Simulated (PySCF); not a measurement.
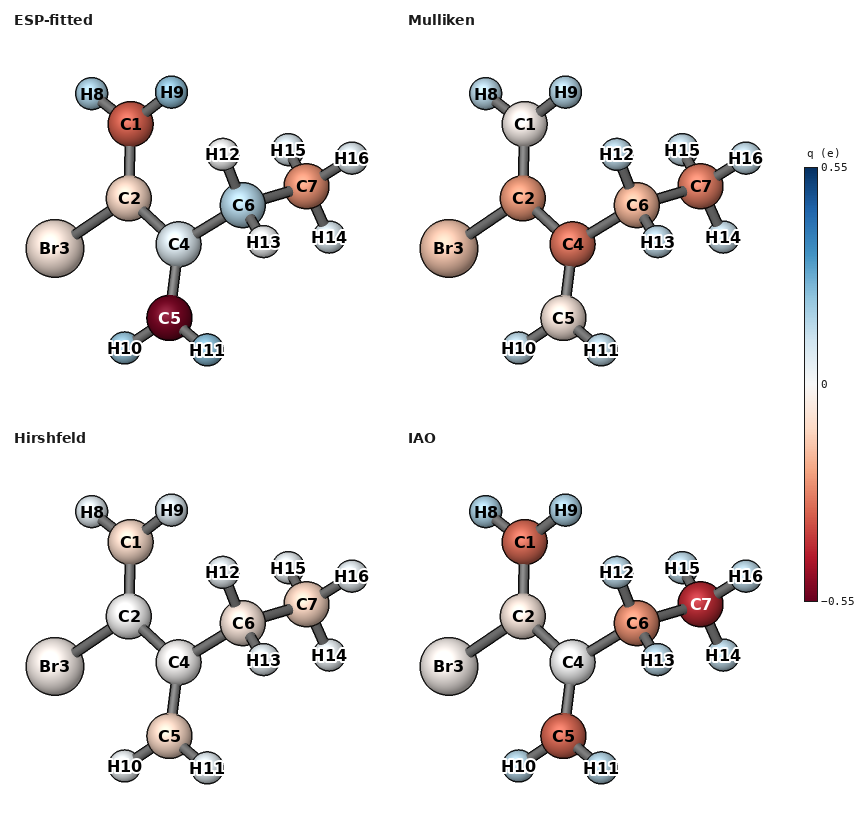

Atomic charges of one calculation by 4 schemes, on one colour scale. The geometry was computed by an optimisation with PBE0-D3(BJ)/def2-SVP. No frequency run is at hand to confirm it as a minimum. Method: PBE0/pcSseg-1 in acetone (IEF-PCM) (PySCF 2.14.0).

Question. On which atom do the schemes disagree most?

Answer. On C5 (from −0.53 to −0.06 e).

List the charges (e), one line for each set of equivalent atoms.

| atom | ESP-fitted | Mulliken | Hirshfeld | IAO |
| --- | --- | --- | --- | --- |
| C1 | −0.33 | −0.03 | −0.10 | −0.31 |
| C2 | −0.10 | −0.24 | 0.00 | −0.06 |
| Br3 | −0.06 | −0.14 | −0.03 | −0.02 |
| C4 | 0.07 | −0.30 | −0.01 | 0.00 |
| C5 | −0.53 | −0.06 | −0.11 | −0.32 |
| C6 | 0.16 | −0.18 | −0.06 | −0.25 |
| C7 | −0.24 | −0.28 | −0.12 | −0.41 |
| H8 | 0.18 | 0.15 | 0.06 | 0.17 |
| H9 | 0.21 | 0.16 | 0.06 | 0.17 |
| H10 | 0.20 | 0.14 | 0.03 | 0.16 |
| H11 | 0.23 | 0.13 | 0.06 | 0.16 |
| H12 | 0.00 | 0.15 | 0.04 | 0.14 |
| H13 | 0.01 | 0.14 | 0.05 | 0.15 |
| H14 | 0.07 | 0.12 | 0.04 | 0.14 |
| H15 | 0.07 | 0.12 | 0.03 | 0.14 |
| H16 | 0.06 | 0.13 | 0.05 | 0.14 |

Timing: the PBE0/pcSseg-1 NMR shielding run behind this (16 atoms in its input) took 68 s (wall time) on one thread (processor not recorded).
